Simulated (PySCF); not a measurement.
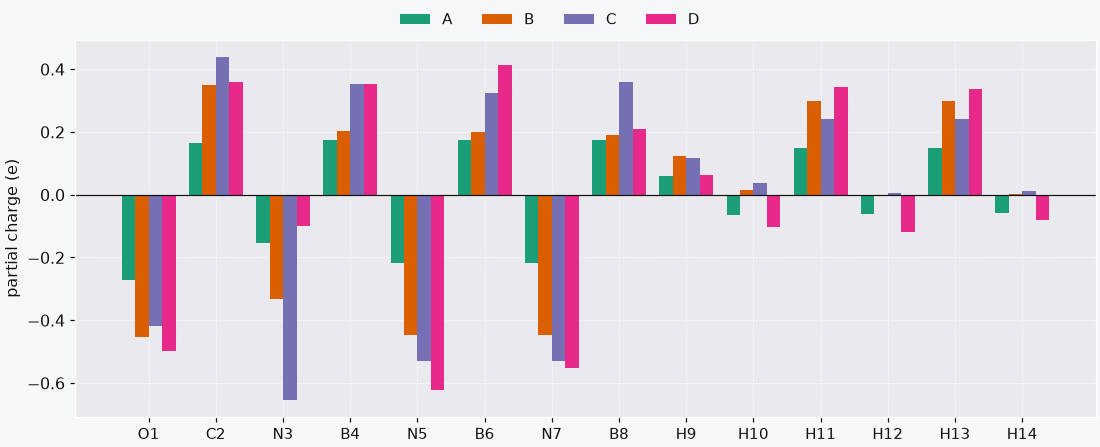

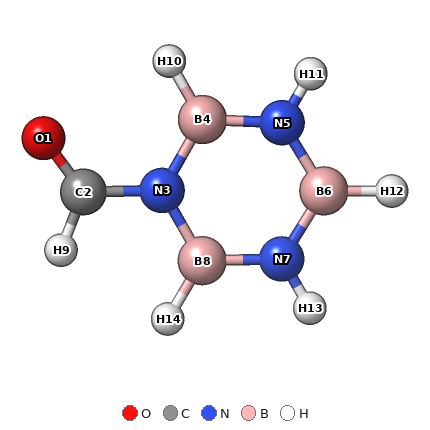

Atomic charges of CH₆B₃N₃O, SMILES O=CN1BNBNB1 by 4 schemes, PBE0/pcSseg-1 (IEF-PCM chloroform) in PySCF, at a PBE0-D3(BJ)/def2-SVP geometry (no frequency check).

The schemes are ESP fit, Hirshfeld, IAO and Mulliken. Which series is which?

Answer. A: Hirshfeld (N5 −0.22 e); B: IAO (N5 −0.45 e); C: Mulliken (N5 −0.53 e); D: ESP fit (N5 −0.62 e).

Caveats: one conformer of a flexible molecule.

Timing: the PBE0/pcSseg-1 NMR shielding run behind this (14 atoms in its input) took 54 s of wall time on one thread of Intel Xeon at 2.5 GHz, with a peak memory of 0.87 GiB. The host was shared with other jobs, which can slow a run.
